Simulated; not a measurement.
# Si(111) with Cl on 25 % of the top atoms and H on the rest: bands and core levels, part 2 of 3

Wanted: the XPS lines and the band structure of Si(111) with Cl on 25 % of the top atoms and H on the rest.

DFT, PBE, plane-wave PAW, default files, scalar-relativistic.

So far: Starting point; Bands by layer.

### Step 2. Bands by layer (continued)

Peaks of A(k,E) at the labelled points: for each region the eleven nearest the zero at most, each over 6 % of that point's highest, less those above the energy where the solved bands run out; weight and spread sum the levels within three half widths or 0.3 eV, so near peaks share levels. Peaks of the spectral function, the first 40 of 109 rows:

```csv
point,weight on,E (eV),A (1/eV),weight near the peak,rms spread of levels (eV)
K,total,-6.59,3.263,2.025,0.017
K,total,-4.25,2.854,3.748,0.266
K,total,-3.87,3.616,3.946,0.291
K,total,-3.13,2.223,1.764,0.257
K,total,-2.25,2.987,2.391,0.267
K,total,2.57,3.804,2.957,0.171
K,total,4.57,3.394,2.788,0.165
K,top,-6.59,0.497,0.306,0.027
K,top,-5.63,0.132,0.049,0.009
K,top,-4.23,0.838,0.957,0.27
K,top,-3.79,0.908,1.067,0.318
K,top,-2.83,0.53,0.566,0.346
K,top,-2.23,0.52,0.473,0.321
K,top,2.57,0.632,0.494,0.176
K,top,4.57,0.848,0.722,0.172
K,middle,-6.59,1.759,1.096,0.014
K,middle,-4.37,1.26,1.099,0.233
K,middle,-3.85,0.876,1.167,0.312
K,middle,-3.11,0.867,0.601,0.222
K,middle,-2.23,1.755,1.229,0.171
K,middle,2.57,2.119,1.713,0.178
K,middle,4.57,1.175,0.962,0.167
K,bottom,-6.57,0.73,0.449,0.003
K,bottom,-3.91,1.512,1.261,0.21
K,bottom,-3.13,0.676,0.512,0.235
K,bottom,-2.25,0.563,0.37,0.192
K,bottom,2.57,0.833,0.595,0.141
K,bottom,4.59,1.134,0.908,0.158
Γ,total,-3.47,1.936,1.203,0.087
Γ,total,-0.85,4.323,4.952,0.304
Γ,total,-0.45,4.465,5.956,0.348
Γ,total,-0.03,4.022,3.966,0.219
Γ,total,1.87,2.441,2.042,0.185
Γ,total,2.19,2.74,2.948,0.284
Γ,total,2.53,2.746,3.94,0.394
Γ,total,3.11,4.719,7.995,0.379
Γ,total,3.61,8.478,7.085,0.243
Γ,total,4.29,2.634,1.281,0.112
Γ,top,-4.49,0.231,0.128,0.19
Γ,top,-3.49,0.784,0.507,0.094
```

The DOS has structure finer than the step of the table below, so its rows give means over 2 eV, whole bins alone (the curve runs from -17.6 to 4.63 eV). Peaks (eV: height): total -6.6: 29.7, -2.8: 27.5, 3.5: 27.4, 4.3: 44.6; Si 3p -2.8: 21.0, -2.3: 21.1, -1.7: 22.7, 4.2: 22.8; Si 3s -10.6: 8.43, -9.5: 8.66, -9.0: 12.3, -6.6: 12.3; H 1s -6.5: 2.18, -5.5: 1.88, -3.6: 2.92, -2.8: 2.10; Cl 3p -4.4: 2.03, -3.6: 4.22, -2.8: 2.95, -2.2: 1.03.

The DOS by E, zero at the valence-band maximum; means over each step; values in states/eV/cell:

```csv
E (eV),total,Si 3p,Si 3s,H 1s,Cl 3p,Cl 3s
-16,1.000,0.0837,0.0585,2.1e-4,0.00837,0.846
-14,0,0,0,0,0,0
-12,0.783,0.106,0.653,0.0157,8.9e-4,0.00167
-10,7.14,1.80,5.00,0.252,0.0237,0.0225
-8,5.97,1.80,3.58,0.440,0.0790,0.0270
-6,8.43,3.94,3.22,0.837,0.287,0.0299
-4,12.3,8.36,0.947,1.35,1.45,0.00710
-2,17.3,14.9,0.610,0.722,0.823,0.00142
0,2.17,2.08,0.0163,0.00516,0.0199,4.3e-5
2,11.1,6.12,2.70,0.351,0.102,0.0189
```

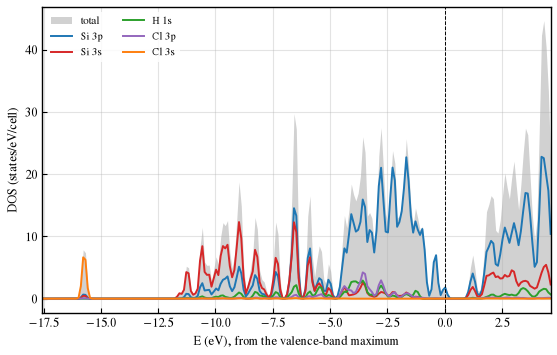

DOS, plotted against E.

This run's widths, added to any smearing of the DOS itself: Gaussian 0.35 eV, Lorentzian 0.1 eV. The intensity by binding energy, zero at the valence-band maximum; values in % of the maximum within 13 eV:

```csv
binding energy (eV),21.2 eV,150 eV,1486.7 eV,5414.7 eV
0,1.10,3.89,2.42,0.702
2,23.6,48.6,34.4,14.5
4,60.5,61.1,41.5,19.1
6,15.1,25.0,48.4,44.2
8,8.84,16.3,41.7,40.9
10,5.86,18.9,56.8,57.2
12,-,0.587,1.81,1.84
14,-,0.341,0.718,0.694
16,-,30.5,61.3,59.5
```

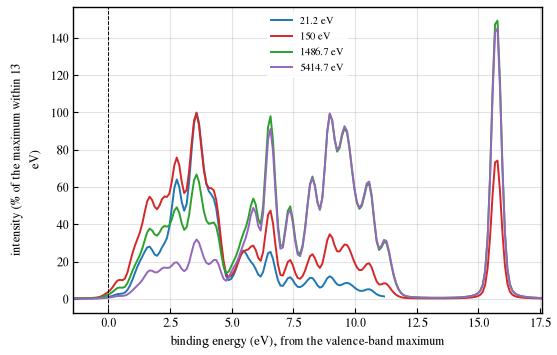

Intensity, plotted against binding energy.

Maxima picked by a test of local sharpness, so broad peaks and shoulders can be missing; peaks within 0.45 eV of a curve's cut are left out. Valence peaks, by row, the first 40 of 49 rows:

```csv
photon energy (eV),binding energy (eV),height (% of the maximum within 13 eV),main shell,its share (%)
21.2,10.55,5.258,Si 3s,46.83
21.2,9.646,8.648,Si 3s,41.2
21.2,8.996,12.16,H 1s,42.75
21.2,8.196,11.47,H 1s,49.25
21.2,7.346,11.77,H 1s,48.65
21.2,6.546,25.69,H 1s,42.3
21.2,5.446,25.93,Cl 3p,46.21
21.2,3.546,100,Cl 3p,70.81
21.2,2.796,64.12,Cl 3p,68.96
21.2,1.646,28.24,Cl 3p,56.88
150,15.75,76.41,Cl 3s,94.93
150,11.2,8.513,Si 3s,82.9
150,10.55,19.31,Si 3s,77.63
150,9.596,29.41,Si 3s,73.58
150,8.996,34.82,Si 3s,70.41
150,8.246,24.15,Si 3s,64.74
150,7.346,21.13,Si 3s,55.48
150,6.546,48.04,Si 3s,42.95
150,5.846,28.79,Si 3s,37.43
150,3.546,100,Cl 3p,61.74
150,2.796,75.87,Cl 3p,50.82
150,1.696,54.84,Si 3p,69.72
1487,15.75,153.7,Cl 3s,96.88
1487,11.2,31.02,Si 3s,96.41
1487,10.55,62.48,Si 3s,94.8
1487,9.596,91.88,Si 3s,93.99
1487,8.996,100,Si 3s,92.84
1487,8.246,65.85,Si 3s,90.95
1487,7.346,50.28,Si 3s,88.05
1487,6.546,99.06,Si 3s,83.01
1487,5.896,54.05,Si 3s,81.09
1487,4.246,41.13,Cl 3p,36.19
1487,3.546,66.89,Cl 3p,43.34
1487,2.746,49.3,Si 3p,41.96
1487,2.296,39.15,Si 3p,54.93
1487,1.696,37.8,Si 3p,60.55
5415,15.75,149.4,Cl 3s,97.52
5415,11.2,32.14,Si 3s,98.29
5415,10.55,63.69,Si 3s,97.62
5415,9.596,92.91,Si 3s,97.45
```

From the valence-band maximum. Table of planar mean, electrostatic potential by z:

```csv
z (Å),"planar mean, electrostatic potential (eV)"
0,4.94
2,4.68
4,4.68
6,4.54
8,-4.02
10,0.00323
12,-11.2
14,0.0770
16,-4.12
18,3.34
20,5.20
22,5.20
24,5.07
```

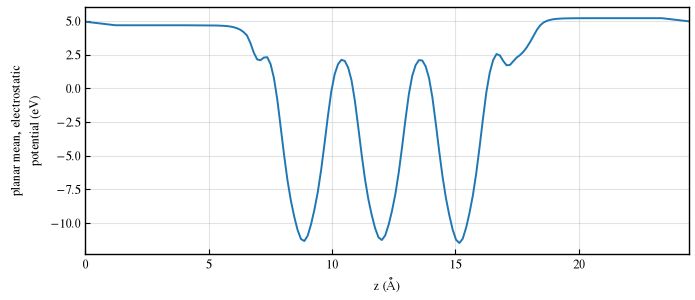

Planar mean, electrostatic potential against z.

The intensity has structure finer than the step of the table below, so its rows give means over 2 eV, whole bins alone (the curve runs from -17.6 to 1.43 eV). Peaks (eV: height): Cl K-beta -3.5: 99.8; Cl K-beta, E along x -3.5: 132; Cl K-beta, E along y -3.5: 132; Cl K-beta, E along z -4.4: 71.8; Cl L2,3 -15.8: 99.2.

Shapes are the site's partial DOS without matrix elements, which overweights lines from ligand s bands. The intensity by emission energy less the core level's binding energy, zero at the valence-band maximum; means over each step; 7 of 10 lines; values in % of the unpolarised maximum:

```csv
emission energy less the core level's binding energy (eV),Cl K-beta,"Cl K-beta, E along x","Cl K-beta, E along y","Cl K-beta, E along z","Cl L2,3",Si K-beta,"Si K-beta, E along x"
-16,0.631,0.224,0.224,1.44,45.7,0.786,0.381
-14,0.427,0.317,0.317,0.649,1.92,0.568,0.525
-12,0.720,0.488,0.488,1.18,0.243,2.09,2.15
-10,2.49,0.895,0.895,5.68,1.33,12.4,13.5
-8,6.87,1.96,1.96,16.7,1.54,15.9,17.3
-6,20.5,7.98,7.98,45.6,1.62,27.6,25.1
-4,76.2,87.8,87.8,52.9,0.481,61.1,56.9
-2,47.2,64.7,64.7,12.2,0.0887,90.9,92.5
0,6.22,8.11,8.11,2.43,0.0168,22.3,26.9
```

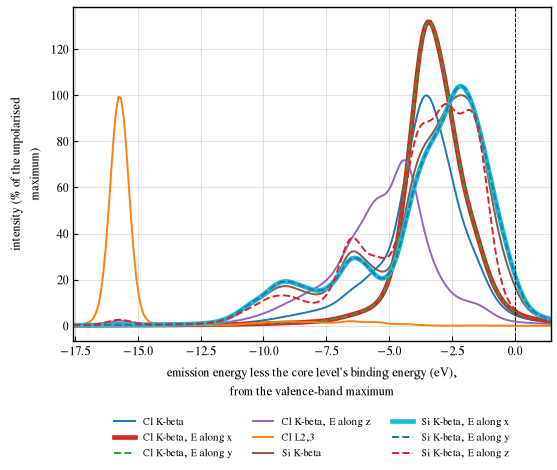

Intensity against emission energy less the core level's binding energy.

Sums over each group's atoms; left-over states aren't shared out by site. Site centres, by row:

```csv
group,element,shell,occupied states,centre of occupied part (eV),centre up to the window's top (eV)
adsorbate,Cl,3s,1.872,-14.94,-14.27
adsorbate,Cl,3p,5.376,-3.751,-3.31
adsorbate,H,1s,3.081,-4.751,-2.64
layer 1,Si,3s,4.624,-8.143,-5.109
layer 1,Si,3p,10.56,-3.913,-1.278
layer 2,Si,3s,4.736,-7.85,-4.86
layer 2,Si,3p,11.23,-3.603,-1.229
layer 3,Si,3s,4.737,-7.858,-4.865
layer 3,Si,3p,11.13,-3.674,-1.243
middle,Si,3s,4.731,-7.866,-4.855
middle,Si,3p,11.13,-3.676,-1.24
other layers,Si,3s,9.303,-8.001,-5.004
other layers,Si,3p,22.05,-3.64,-1.213
other layers,H,1s,4.166,-5.087,-2.959
```

Recipe: projected DOS times atomic cross section and asymmetry factor (linear light, 0° from the polarisation), occupied states only, Fermi edge at 20 K, a Lorentzian width of 0.1 eV growing by 0 eV per eV of binding energy, and a resolution of 0.35 eV. Each atom is damped by exp[−depth/(λ cos θ)], θ = 60° from the normal, λ from the universal curve. Curves are cut 10 eV under the photon energy, above any shell that the free atom's threshold puts out of reach, or at the lower edge of the window: 11.2 eV at 21.2 eV, 17.6 eV at 150 eV, 17.6 eV at 1486.7 eV and 17.6 eV at 5414.7 eV. Matrix elements of the solid and inelastic losses aren't modelled, nor non-dipole terms, which matter above 3 keV.

Share of each shell in the spectrum's area (%), by photon energy:

```csv
shell,21.2 eV,150 eV,1486.7 eV,5414.7 eV
Cl 3s,0.0,10.5,15.1,17.7
Cl 3p,55.4,29.1,9.5,2.6
H 1s,29.5,1.3,0.1,0.0
Si 3s,5.8,22.0,59.9,75.3
Si 3p,9.3,37.2,15.4,4.3
```

Regions along c: top from 15.2 to 21.6 Å, middle from 9.9 to 14.8 Å, bottom from 3.0 to 9.5 Å.

States with weight above 0.08 nearest the zero at Γ of the zone, within the window kept, -7.4 to 4.9 eV (levels that the program groups as degenerate share a row):

```csv
E (eV),"weight, total","weight, top","weight, middle","weight, bottom"
-2.82,0.10,0.10,0.00,0.00
-1.25,0.96,0.17,0.53,0.21
-0.85,1.99,0.16,1.36,0.31
-0.44,1.98,0.44,0.40,0.80
0.00,1.99,0.32,0.92,0.55
1.85,0.91,0.11,0.56,0.16
2.19,0.94,0.22,0.25,0.34
2.54,0.96,0.11,0.55,0.24
3.10,1.98,0.29,1.11,0.42
3.14,0.10,0.07,0.02,0.00
```

The largest force component on a free atom is 0.013 eV/Å, so the atoms are at rest for these settings too.

Cost of the run (SCF, states at listed k-points, fields at the nuclei and DOS, PBE, Si24H7Cl, 32 atoms, k-mesh 3×3×1, cutoff 420 eV): 2.8 min of wall time on 4 threads of Intel Xeon at 2.80GHz (Skylake/Cascade Lake), shared host.

(Part 2 of 3 ends here.)

[Logs are printed without paths, hosts, clocks, repeated set-up lines and the standing remarks that a program may print on its own settings, such as how far it seeks lower states.]

[Hosts, paths, dates, database ids (printed as entryN), source tags and the programs' standing remarks are cut or masked in the printed files.]

[Maps of the electrostatic potential energy from the program leave out the sawtooth potential of an applied field or a dipole correction, so their vacuum need not be flat; work functions include it.]
